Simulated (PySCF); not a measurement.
```yaml
atoms:
  - { symbol: C, position_ang: [2.1446, -0.5749, 0.7006] }
  - { symbol: C, position_ang: [1.3730, 0.0387, -0.1640] }
  - { symbol: C, position_ang: [1.1627, 0.8175, -1.3585] }
  - { symbol: C, position_ang: [0.0738, 0.4704, -0.6661] }
  - { symbol: C, position_ang: [-1.3714, 0.4974, -0.5203] }
  - { symbol: C, position_ang: [-1.8777, -0.3510, 0.6159] }
  - { symbol: O, position_ang: [-2.0809, 1.1517, -1.2525] }
  - { symbol: H, position_ang: [1.7371, -1.0887, 1.5542] }
  - { symbol: H, position_ang: [3.2153, -0.5813, 0.5898] }
  - { symbol: H, position_ang: [1.5818, 1.3021, -2.2082] }
  - { symbol: H, position_ang: [-1.5506, -1.3799, 0.4750] }
  - { symbol: H, position_ang: [-2.9622, -0.3092, 0.6657] }
  - { symbol: H, position_ang: [-1.4498, 0.0076, 1.5507] }
```

Geometry: GFN2-xTB.

Level of theory: PySCF 2.14.0, PBE0/pcSseg-1, SCF density, gas phase, non-relativistic.

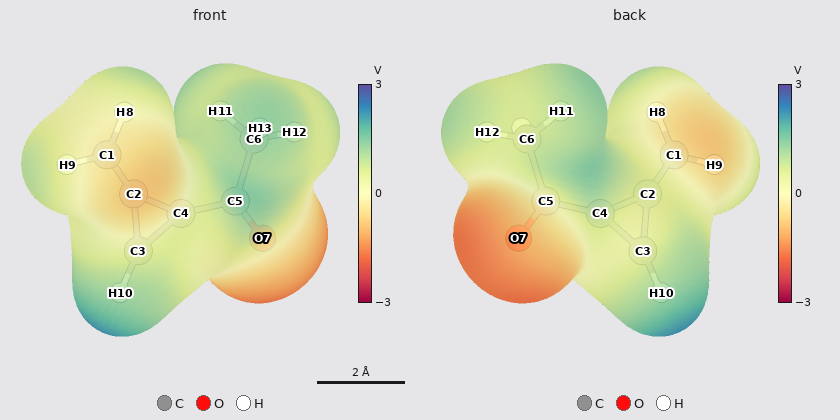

C6H6O (SMILES C=C1C=C1C(C)=O). The molecular electrostatic potential painted on the density surface at 0.004 e/bohr³, seen from the front and from behind; red is negative and blue positive.

Which sites attract a positive test charge, and which a negative one?

A positive charge is drawn to the negative regions and a negative charge to the positive ones. The most negative region (about −1.7 V, or −39 kcal/mol for a unit charge) lies over O7, the most positive (about +2.2 V, or +51 kcal/mol for a unit charge) over H10. O7 is a likely acceptor of a hydrogen bond.

How polar is the molecule by this calculation?

Its dipole moment is 1.48 D.

The PBE0/pcSseg-1 NMR shielding run behind this (13 atoms in its input) needed 34 s of wall time on one thread (processor not recorded).
